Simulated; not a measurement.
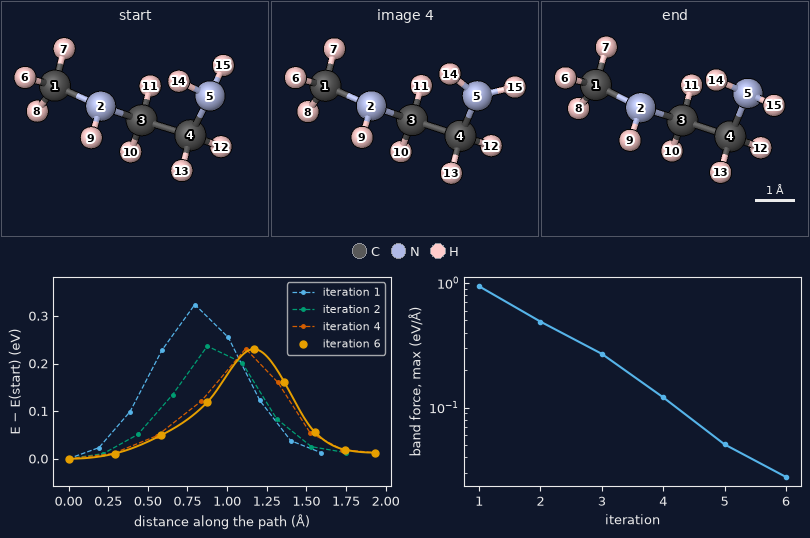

A nudged-elastic-band calculation for C3H10N2. Images are numbered from 0 (start) to 8 (end). The plot follows the band through its iterations. Style: ball-and-stick. Shown from a free direction.

These are results of an electronic-structure code, RKS PBE-D4/def2-SVP, not measurements. Set-up: 7 movable images; climbing image; force threshold 0.03 eV/Å; iteration limit 60; starting path by image-dependent pair potential.

**How did the profile develop, and is the result final?**

The result is final at these settings. The band converged in 6 iterations. The largest component of the band force went from 0.94 to 0.028 eV/Å. The climbing image converged on the top of the path. Its vibrational analysis gives one imaginary mode (622i cm⁻¹), as a transition state must have. The first iteration put the highest image at 0.324 eV. Forward barrier 0.230 eV, backward barrier 0.218 eV, with image 4 at the top; the reaction energy is +0.013 eV.

Wall-clock times: PBE-D4/def2-SVP path search (15 atoms), 1.7 min; PBE-D4/def2-SVP vibrational analysis, 2 min. They ran on 2 threads of Intel Xeon Platinum 8375C (Ice Lake). Each time covers all that its run computed. The hosts were shared, so the times are rough. The program was a development build.
